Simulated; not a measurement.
# Lattice dynamics of W2CO2 monolayer

Wanted: vibrations and spectra of W2CO2 monolayer; the cell is already relaxed. After the zone centre comes a 4×4×1 q mesh on a 20×20×1 k mesh.

Main program and level: unnamed code; DFT PBE, scalar-relativistic, plane waves, PAW.

## 1. Starting point

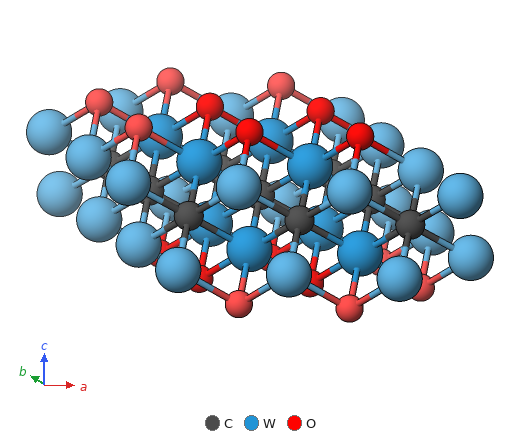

The starting structure, seen from a free direction (carbon dark grey, tungsten blue, oxygen red). 2×2×1 cells are drawn. Some periodic images of atoms are drawn too.

The cell holds 5 atoms: 1 C, 2 W and 2 O. Its edges and angles: a = 3.113 Å, b = 3.113 Å, c = 32.600 Å, α = 90.0°, β = 90.0°, γ = 120.0°. Vacuum lies along c.

## 2. Zone-centre response

The cell comes from relaxations at this level that are not shown. The zone centre comes first: it holds the modes that light can see, as far as symmetry allows. No field response is asked, since the mesh shows no gap.

Input file input.yaml:

```yaml
crystal:
  lattice:
    - [3.112564471, 0.0, 0.0]
    - [-1.5562822355, 2.6955599028, 0.0]
    - [0.0, 0.0, 32.6]
  atoms:
    - { symbol: C, position: [0.0, 0.0, 0.3067484663] }
    - { symbol: W, position: [0.3333333333, 0.6666666667, 0.3406255946] }
    - { symbol: W, position: [0.6666666667, 0.3333333333, 0.2728713379] }
    - { symbol: O, position: [0.6666666667, 0.3333333333, 0.3754018262] }
    - { symbol: O, position: [0.3333333333, 0.6666666667, 0.2380951064] }
  periodic: [true, true, false]
kpoints:
  mp_grid: { grid: [18, 18, 1] }
hamiltonian:
  xc: pbe
scf:
  occupations: { method: methfessel_paxton, width: 0.15 }
output:
  eigenvalues: true
phonons:
  method: dfpt
```

Started as:

```sh
dft run input.yaml --threads 8 --pin off --max-ram 14336MiB --backend cpu --events-out ev --progress --plain --runs-dir out
```

Numbers of over 12 decimals in the logs are rounded to 6 here.

Log:

```text
Warning: crystal.symmetry: narrowed to the stabiliser of the run's FFT grids — unitary ops 12 → 6. A phonons.method: dfpt run fills in the rows of the dynamical matrix that it does not solve by its symmetry operations, which is exact only for operations that map its FFT grids onto themselves: filled in by any other, the frequencies could depend on the order in which like atoms are typed, or, by more than the grids' own error, on where the crystal sits among the grids' points. Excluded: 6 operations. The run can therefore solve more perturbations, solve them on more k-points, or both, and cost more. [rest of the remark cut]
Engine: dft, aarch64-unknown-linux-gnu
Pseudopotentials: kind: paw
Pseudopotential: C, paw, valence charge 4, recommended cutoff 420 eV (normal), C.paw
Pseudopotential: W, paw, valence charge 14, recommended cutoff 420 eV (normal), W.paw
Pseudopotential: O, paw, valence charge 6, recommended cutoff 420 eV (normal), O.paw
Functional definition: PBE
  parameter kappa = 0.804
  parameter beta = 0.066725
  exchange = pbe_x(kappa = kappa, mu = beta*pi^2/3)
  correlation = pbe_c(beta = beta)
Crystal: 5 atoms, lattice volume = 273.517 Å³
Basis set: ecut = 420 eV, 5317 PW (Γ), exchange–correlation on 48×48×450 points (8 copies of the dense FFT grid, shifted against one another)
Bands: 27, of which v1, the nominal top of the filled ones, is band 22 counted from 1 (21 counted from 0)
Symmetry: 12 space group operations
k-points: 91 of 324 (irreducible under 2 space group operations, time reversal used)
Non-local potential: C, projectors of the file, l = 0: 2, l = 1: 2, l = 2: 1
Non-local potential: W, projectors of the file, l = 0: 3, l = 1: 2, l = 2: 2, l = 3: 1
Non-local potential: O, projectors of the file, l = 0: 2, l = 1: 2, l = 2: 1
PAW form: soft (Blöchl's): semilocal exchange-correlation on the pseudo side does not see the compensation charge
PAW one-centre angular grid: C, 110 points (default); XC on 64 Gauss nodes
PAW one-centre angular grid: W, 590 points (default); XC on 64 Gauss nodes
PAW one-centre angular grid: O, 110 points (default); XC on 64 Gauss nodes
Initial density: superposition of atomic densities (neutral atoms: chi_scale 0, normalization atom), corrected by the library's trained network
Initial wavefunctions: pseudopotential atomic-orbital guess
Functional: x = pbe(κ = 0.804, μ = 0.219515), c = pbe(β = 0.066725)
SCF iter   1: F=—  HF=-22154.794386 eV  |F-HF|=—  |Δ(HF+E_count)|=         —  Δρ=5.13e-3  dr2=7.16e-2  ethr=1.77e-3  ⟨swp⟩=13.3  Hψ=19884  notcnv=0
preconditioner: auto → LDOS  [metal: Δε(μ)=0.069 eV  Ē_g=9.391 eV  σ=0.150 eV  W_gap=0.35  n_scr=20 (ndim 8)  ℏωp=11.9 eV  f_vac=0.780  D(μ)=1.63/eV (n_scr^D=10)  β→1.0]
SCF iter   2: F=—  HF=-22154.795897 eV  |F-HF|=—  |Δ(HF+E_count)|=   1.51e-3  S|Δr|=    0.00e0  Δρ=3.53e-3  dr2=3.14e-2  ethr=1.63e-4  ⟨swp⟩=3.6  Hψ=7423  notcnv=0  defer=16
SCF iter   3: F=—  HF=-22154.788532 eV  |F-HF|=—  |Δ(HF+E_count)|=   7.37e-3  S|Δr|=    0.00e0  Δρ=6.26e-4  dr2=8.75e-4  ethr=7.14e-5  ⟨swp⟩=3.3  Hψ=5430  notcnv=0  defer=16
SCF iter   4: F=—  HF=-22154.788657 eV  |F-HF|=—  |Δ(HF+E_count)|=   1.25e-4  S|Δr|=    0.00e0  Δρ=1.31e-4  dr2=5.29e-5  ethr=1.99e-6  ⟨swp⟩=3.1  Hψ=5629  notcnv=0  defer=16
SCF iter   5: F=—  HF=-22154.788651 eV  |F-HF|=—  |Δ(HF+E_count)|=   6.87e-6  S|Δr|=    0.00e0  Δρ=2.82e-5  dr2=1.21e-6  ethr=1.20e-7  ⟨swp⟩=3.3  Hψ=5710  notcnv=0  defer=16
SCF iter   6: F=—  HF=-22154.788474 eV  |F-HF|=—  |Δ(HF+E_count)|=   1.77e-4  S|Δr|=    0.00e0  Δρ=6.98e-6  dr2=1.08e-7  ethr=2.75e-9  ⟨swp⟩=4.0  Hψ=6519  notcnv=0  defer=16
SCF iter   7: F=—  HF=-22154.788474 eV  |F-HF|=—  |Δ(HF+E_count)|=   4.29e-7  S|Δr|=    0.00e0  Δρ=1.55e-6  dr2=4.66e-9  ethr=2.44e-10  ⟨swp⟩=3.6  Hψ=5552  notcnv=0  defer=15
SCF iter   8: F=—  HF=-22154.788474 eV  |F-HF|=—  |Δ(HF+E_count)|=   7.21e-8  S|Δr|=    0.00e0  Δρ=3.78e-7  dr2=3.36e-10  ethr=1.06e-11  ⟨swp⟩=3.3  Hψ=6043  notcnv=0  defer=13
SCF iter   9: F=—  HF=-22154.788474 eV  |F-HF|=—  |Δ(HF+E_count)|=   2.21e-9  S|Δr|=    0.00e0  Δρ=8.30e-8  dr2=1.70e-11  ethr=1.00e-12  ⟨swp⟩=3.9  Hψ=6309  notcnv=0  defer=13
SCF iter  10: F=-22154.788474 eV  HF=-22154.788474 eV  |F-HF|=8.37e-11  |Δ(HF+E_count)|=  1.16e-10  S|Δr|=    0.00e0  Δρ=1.91e-8  dr2=8.32e-13  ethr=1.00e-12  ⟨swp⟩=17.9  Hψ=22622  notcnv=0
SCF 1 converged in 10 iterations: F = -22154.788474 eV  dr2 = 8.32e-13
  greatest PAW one-centre occupation: 1.000 electrons in one spin orbital (limit 2), on the W atom at site 2 (counted from 0), in its partial waves of l = 0
DFPT response loops at Γ: preconditioner auto → none (partly filled bands, converged f_vac=0.778); β = 0.50; Broyden in place of MSR1
SCF converged after 10 iterations
Stability not checked: this state was not tested for a lower state beside it, because cold or Methfessel-Paxton smearing, or corrected tetrahedra, fill the levels in a way that the test cannot read (fill_not_monotonic; see scf.lower_state_search)
Free energy (F): -22154.788474 eV
Harris-Foulkes:  -22154.788474 eV  (|F-HF|=8.37e-11)
Internal energy: -22154.788740 eV  (E = F + TS)
E sigma→0 (E₀):  -22154.788541 eV
Entropy (-TS):   0.000266 eV (0.053 meV/atom)
Fermi energy:    -5.874738 eV
Step filling:    the computed levels leave a gap of 0.0422 eV = 0.3 smearing widths at the electron count; against every level under it full and every level over it empty, smearing changes F+E_penalty+E_count by -0.014 meV and its σ→0 estimate by -0.081 meV
--- Per-component energies (eV) ---
  E_band       = -1253.494519
  E_kinetic    = 1341.836239
  E_local      = -135280.074107  (includes V_loc(G=0)·N_el)
  E_nonlocal   = 121.809603
  E_hartree    = 66807.701983
  E_xc         = -729.985902
  E_vxc        = -726.023566  (∫ρ·V_xc dr)
  E_paw        = -17538.920208  (= ΣΔE_a)
  E_vpaw       = -326.451339  (= ΣTr[D̂ρ^β])
  E_aug_tail   = 0.004704  (compensation charges beyond the density's cutoff)
  E_ewald      = 63122.838947
  E_smearing   = 0.000266  (= −TS)
  E_closure    = 0.000000  (closes the sum)
  Σ components = -22154.788474   (vs F -22154.788474, Δ=0.00e0)
--- Band table (eV; the first three rows and the last of 91) ---
  k-point 0: bands = [... 18 lower, -8.6835, -8.6835, -8.4329, -8.4329, -6.6401, -5.1645, -5.1645, -4.4171, ... 1 higher]
  k-point 1: bands = [... 18 lower, -9.0951, -8.7016, -8.1252, -8.0165, -6.6086, -5.1168, -5.1153, -4.3528, ... 1 higher]
  k-point 2: bands = [... 18 lower, -9.5514, -8.6318, -8.0201, -7.5427, -6.4403, -5.0030, -4.9583, -4.1607, ... 1 higher]
  k-point 90: bands = [... 18 lower, -10.4307, -9.8204, -7.3501, -6.5925, -5.2310, -4.1469, -3.9743, -3.5765, ... 1 higher]
--- Phonons (Γ-DFPT): 10 representative perturbations + reference, on 91 of 324 k-points (Σ response iterations 56) ---
  ASR residual: 3.006e-5 → 0.000e0 eV/Å²; symmetrization residual: 9.935e-6 eV/Å²
  The last average, over the group as it would stand without the narrowing to the FFT grids, took up to 3.671e-6 eV/Å² of the zone centre's force constants
  ASR residual per site (eV/Å²): 2.02e-5 3.01e-5 2.78e-5 1.67e-5 1.91e-5
  Γ frequencies (cm⁻¹): 0.00 0.00 0.00 118.65 118.65 218.14 316.51 316.51 339.21 339.21 516.40 535.42 642.05 776.82 776.82
  non-analytic LO–TO correction: not included (Born effective charges unavailable; polar crystals: no LO–TO splitting at Γ)
```

It took 1.9 min on 8 threads of Arm Neoverse V2, shared host; peak memory 2.4 GiB; 14 min of CPU time.

Numbers from this step:

```
gap on the k-mesh                                       : 0 eV
sum-rule residual before enforcement                    : 3.01e-5 eV/Å²
point group                                             : -3m
area per atom                                           : 1.678 Å²
highest optical mode at the zone centre (no LO-TO term) : 776.8 cm⁻¹
lowest optical zone-centre mode                         : 118.7 cm⁻¹
```

Patterns of degenerate modes are one choice out of their space. Modes at Γ, with each element's share of the kinetic energy:

```
mode  frequency (cm⁻¹)  symmetry  C %  W %  O %
   1               0.0  acoustic    3   89    8
   2               0.0  acoustic    3   89    8
   3               0.0  acoustic    3   89    8
   4             118.7        Eg    0   99    1
   5             118.7        Eg    0   99    1
   6             218.1       A1g    0   92    8
   7             316.5        Eu    0    9   91
   8             316.5        Eu    0    9   91
   9             339.2        Eg    0    1   99
  10             339.2        Eg    0    1   99
  11             516.4       A2u    8   10   82
  12             535.4       A1g    0    8   92
  13             642.0       A2u   89    1   11
  14             776.8        Eu   97    2    1
  15             776.8        Eu   97    2    1
```

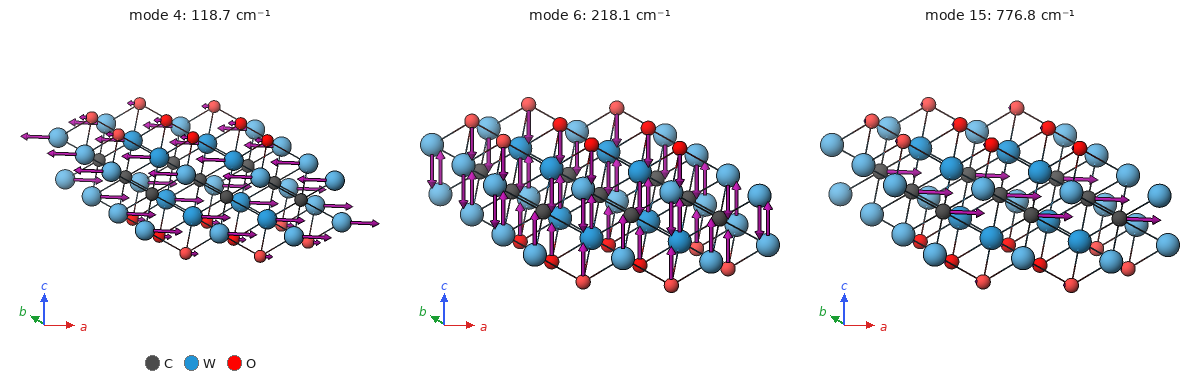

Displacement patterns of modes 4, 6 and 15 at Γ; arrows are exaggerated. 2×2×1 cells are drawn. Some periodic images of atoms are drawn too.

Before it was imposed, the acoustic sum rule was missed by 3.0e-5 eV/Å². Small misses are needed for a sound result but don't prove that mesh and cutoff are converged. The lowest optical mode is real, 119 cm⁻¹.

## 3. Response at finite wavevector

Stability and thermal properties need the whole zone. Linear response on a 4×4×1 q mesh gives force constants as far as a supercell of that size would.

Changes to input.yaml since step 2:

```diff
@@ -13,3 +13,3 @@
 kpoints:
-  mp_grid: { grid: [18, 18, 1] }
+  mp_grid: { grid: [20, 20, 1] }
 hamiltonian:
@@ -22 +22,10 @@
   method: dfpt
+  qmesh: [4, 4, 1]
+  temperatures: { t_max: 1000, t_step: 50 }
+  qpath:
+    path:
+      - [0.0, 0.0, 0.0]
+      - [0.5, 0.0, 0.0]
+      - [0.33333333, 0.33333333, 0.0]
+      - [0.0, 0.0, 0.0]
+    npoints: 10
```

Log:

```text
[...]
Crystal: 5 atoms, lattice volume = 273.517 Å³
Basis set: ecut = 420 eV, 5317 PW (Γ), exchange–correlation on 48×48×450 points (8 copies of the dense FFT grid, shifted against one another)
Bands: 27, of which v1, the nominal top of the filled ones, is band 22 counted from 1 (21 counted from 0)
Symmetry: 12 space group operations
k-points: 44 of 400 (irreducible under 6 space group operations, time reversal used)
[...]
SCF iter   1: F=—  HF=-22154.794105 eV  |F-HF|=—  |Δ(HF+E_count)|=         —  Δρ=5.22e-3  dr2=7.47e-2  ethr=1.77e-3  ⟨swp⟩=13.1  Hψ=9521  notcnv=0
[...]
SCF iter  10: F=-22154.787716 eV  HF=-22154.787716 eV  |F-HF|=2.55e-11  |Δ(HF+E_count)|=  1.31e-10  S|Δr|=    0.00e0  Δρ=2.67e-8  dr2=1.63e-12  ethr=1.00e-12  ⟨swp⟩=18.5  Hψ=11433  notcnv=0
SCF 1 converged in 10 iterations: F = -22154.787716 eV  dr2 = 1.63e-12
[...]
phonons: the bands overlap, so this run is a metal and interpolates without the dipole-dipole term. If the crystal is really an insulator or semiconductor, its LO-TO splitting is missing
NSCF: frozen V_eff on 44 k-points
[...]
DFPT response loops at q = (0, 0, 0) (fractional): preconditioner auto → none (partly filled bands, converged f_vac=0.778); β = 0.50; Broyden in place of MSR1
[...]
SCF converged after 10 iterations
[...]
Free energy (F): -22154.787716 eV
[...]
Internal energy: -22154.785502 eV  (E = F + TS)
E sigma→0 (E₀):  -22154.787162 eV
Entropy (-TS):   -0.002213 eV (-0.443 meV/atom)
Fermi energy:    -5.890397 eV
[...]
--- Band table (eV; the first three rows and the last of 44) ---
  k-point 0: bands = [... 18 lower, -8.6859, -8.6859, -8.4401, -8.4401, -6.6459, -5.1720, -5.1720, -4.4227, ... 1 higher]
  k-point 1: bands = [... 18 lower, -9.0503, -8.7141, -8.1572, -8.0719, -6.6219, -5.1335, -5.1315, -4.3707, ... 1 higher]
  k-point 2: bands = [... 18 lower, -9.4714, -8.6365, -8.0269, -7.6380, -6.4934, -5.0345, -5.0075, -4.2154, ... 1 higher]
  k-point 43: bands = [... 18 lower, -10.5537, -10.2460, -6.7785, -6.3587, -6.3524, -4.0557, -4.0007, -3.3358, ... 1 higher]
--- Phonons (Γ-DFPT): 10 representative perturbations + reference (Σ response iterations 52) ---
  ASR residual: 3.142e-5 → 0.000e0 eV/Å²; symmetrization residual: 5.389e-6 eV/Å²
[...]
ASR residual per site (eV/Å²): 1.58e-5 3.14e-5 2.91e-5 1.23e-5 1.23e-5
[...]
--- Phonons (arbitrary-q DFPT): 4 irreducible q on the 4×4×1 mesh ---
  q = [0.0000, 0.0000, 0.0000] (star 1, of the zone-centre solve; hermiticity 3.36e-7, symmetrization 1.38e-13, taken by the last average 4.41e-8): -0.00 -0.00 -0.00 129.27 129.27 218.47 315.43 315.43 348.27 348.27 516.78 533.00 635.99 777.39 777.39
  q = [0.0000, 0.2500, 0.0000] (star 6, 15 solved perturbations on 210 of 400 k-point pairs; hermiticity 5.28e-7, symmetrization 5.25e-11, taken by the last average 2.22e-7): -65.07 -52.50 66.67 104.59 116.25 185.86 316.54 328.78 353.62 387.59 485.14 504.36 645.45 778.27 781.15
[...]
q = [0.2500, 0.2500, 0.0000] (star 6, 10 solved perturbations in 3050 linear systems a pass and spin channel, the states on 400 of 400 k-point pairs; hermiticity 4.22e-7, symmetrization 7.18e-11, taken by the last average 1.68e-7): -131.81 -48.19 60.88 113.65 137.97 198.97 319.11 363.13 374.74 382.12 468.23 473.42 639.71 766.40 787.00
  sum rule: each row above includes the acoustic sum rule's correction from the zone centre's row sums; it moved no ω² by more than (0.60 cm⁻¹)²
  mesh force constants: q→R imaginary residual 5.80e-18; ASR residual 3.142e-5 → 0.000e0 eV/Å²; symmetrization residual 2.842e-14 eV/Å²
  interpolated dispersion: 31 rows × 15 modes
  density of states and harmonic sums: on the 24×24×1 q-mesh, interpolated from the force constants of a 4×4×1 supercell (no non-analytic term)
  largest difference from the sums on the solved wave vectors: F 7.50e-2 eV, S 9.34e-5 and C_V 1.91e-5 eV/K
  zero-point energy: 0.314852 eV/cell   skipped modes (ω ≤ 0): 115, of them read as no rigid motion or as one in doubt: 112 (1.844e0 modes/cell left out, lowest -131.81 cm⁻¹)   left out of the sums: 1.23e-1 of the cell's modes: C_V's classical limit lies that fraction below 3 k_B per atom; for a crystal, a wire or a layer, F and S can be off by more, and a phonons.interpolated_qmesh denser along its periods is the remedy for the sampling
```

The job ended after 15 min (8 threads; peak memory 5.7 GiB; 1.9 h of CPU time).

Numbers from this step:

```
sum-rule residual before enforcement                    : 3.14e-5 eV/Å²
lowest frequency on the path                            : -132.8 cm⁻¹
highest frequency on the path or at a solved wavevector : 787.6 cm⁻¹
highest optical mode at the zone centre (no LO-TO term) : 777.4 cm⁻¹
lowest optical zone-centre mode                         : 129.3 cm⁻¹
lowest mode on the q mesh (acoustic modes at Γ apart)   : -131.8 cm⁻¹
```

Frequencies (cm⁻¹) solved at each irreducible wavevector; negative means imaginary. Frequencies by wavevector, by row:

```
q in reciprocal lattice units  star  mode 1  mode 2  mode 3  mode 4  mode 13  mode 14  mode 15
                        0 0 0     1       0       0       0   129.3      636    777.4    777.4
                     0 0.25 0     6   -65.1   -52.5    66.7   104.6    645.5    778.3    781.1
                     0 -0.5 0     3   -89.6   -81.5    91.5   118.2    647.6    762.8    770.1
                  0.25 0.25 0     6  -131.8   -48.2    60.9   113.7    639.7    766.4      787
```

Interpolated from a 4×4×1 q mesh. The phonon branches at the labelled points (cm⁻¹):

```
point  branch 1  branch 2  branch 3  branch 4  branch 12  branch 13  branch 14  branch 15
    Γ         0         0         0       129        533        636        777        777
    M       -90       -82        92       118        477        648        763        770
    K       -80       -80       -69       136        465        634        778        778
    Γ         0         0         0       129        533        636        777        777
```

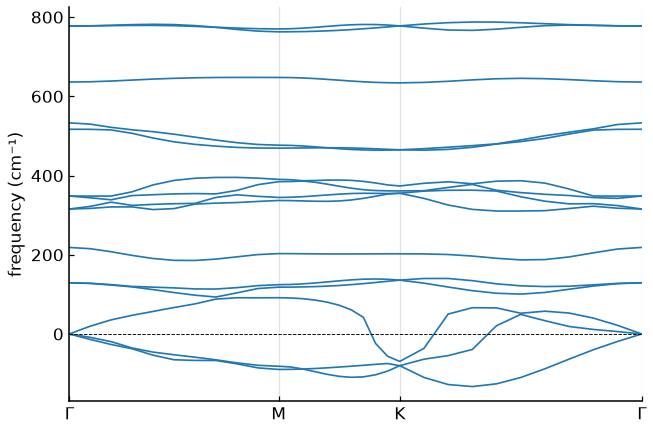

Phonon branches along the path.

The phonon density of states has structure finer than the step of the table below, so its rows give means over 50 cm⁻¹, whole bins alone (the curve runs from -135 to 785 cm⁻¹). Peaks (cm⁻¹: height): 115.0: 0.0637, 195.0: 0.0392, 355.0: 0.0756, 385.0: 0.0598, 475.0: 0.0705, 645.0: 0.0794, 775.0: 0.0851.

Tetrahedra on a 24×24×1 mesh, mean over bins of 10 cm-1. Interpolated from a 4×4×1 q mesh. Table of phonon density of states by wavenumber; means over each step:

```
wavenumber (cm⁻¹)  phonon density of states (1/cm⁻¹/cell)
             -100                                  0.0169
              -50                                  0.0149
                0                                 0.00653
               50                                  0.0134
              100                                  0.0348
              150                                  0.0118
              200                                    0.02
              250                                       0
              300                                  0.0131
              350                                  0.0468
              400                                  0.0201
              450                                  0.0149
              500                                  0.0246
              550                                  4.9e-4
              600                                       0
              650                                    0.02
              700                                       0
              750                                  0.0182
```

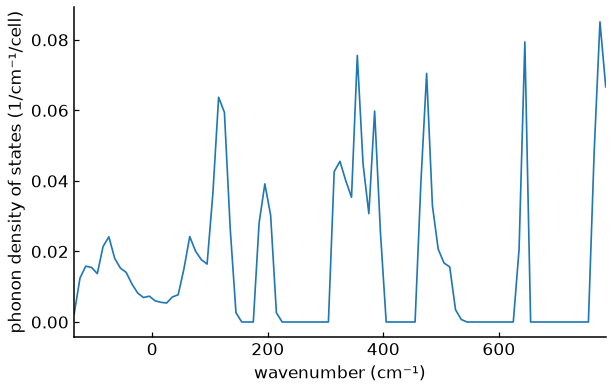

Phonon density of states, plotted against wavenumber.

The partial phonon density of states has structure finer than the step of the table below, so its rows give means over 50 cm⁻¹, whole bins alone (the curve runs from -143 to 821 cm⁻¹). Peaks (cm⁻¹: height): C 645.3: 0.0462, 778.7: 0.0757; O 354.3: 0.0617, 384.6: 0.0454, 475.5: 0.0533; W -76.1: 0.0202, 117.9: 0.0596, 196.7: 0.0380.

Phonopy on the run's constants, 21x21x1 mesh, Gaussian sigma 6.9 cm-1. Interpolated from a 4×4×1 q mesh. Table of partial phonon density of states by wavenumber; means over each step; values in 1/cm⁻¹/cell:

```
wavenumber (cm⁻¹)       C       O        W
             -100  7.6e-4  9.8e-4   0.0148
              -50  6.1e-4  7.0e-4   0.0141
                0  1.8e-4  3.7e-4  0.00497
               50  3.6e-4  5.9e-4   0.0127
              100  1.5e-4  7.3e-4   0.0333
              150  3.9e-5  2.4e-4   0.0127
              200  4.8e-6  7.5e-4   0.0187
              250       0  3.6e-6   6.1e-5
              300  3.3e-4  0.0120   6.6e-4
              350  3.5e-4  0.0458  0.00110
              400  2.3e-4  0.0193   2.5e-4
              450  7.2e-5  0.0137  0.00114
              500  2.4e-4  0.0222  0.00188
              550  1.3e-5  7.1e-4   6.1e-5
              600  3.3e-4  1.7e-5   1.2e-5
              650  0.0180  9.9e-4   6.0e-4
              700  6.0e-7       0        0
              750  0.0174  3.3e-4   4.5e-4
```

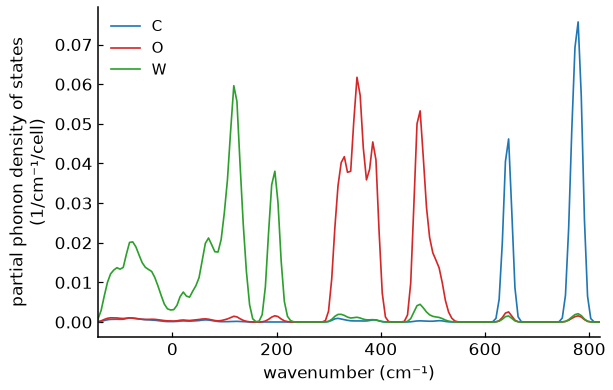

Partial phonon density of states against wavenumber.

Symmetry leaves 4 wavevectors to solve. The lowest mode among them, the acoustic zeros apart, lies at q = (0.25, 0.25, 0) and is imaginary, 131.8i cm⁻¹, so the energy falls along it.

[end of part 1 of 2]

[Logs are printed without paths, hosts, clocks, repeated set-up lines and the standing remarks that a program may print on its own settings, such as how far it seeks lower states.]

[Hosts, paths, dates, database ids (printed as entryN), source tags and the programs' standing remarks are cut or masked in the printed files.]
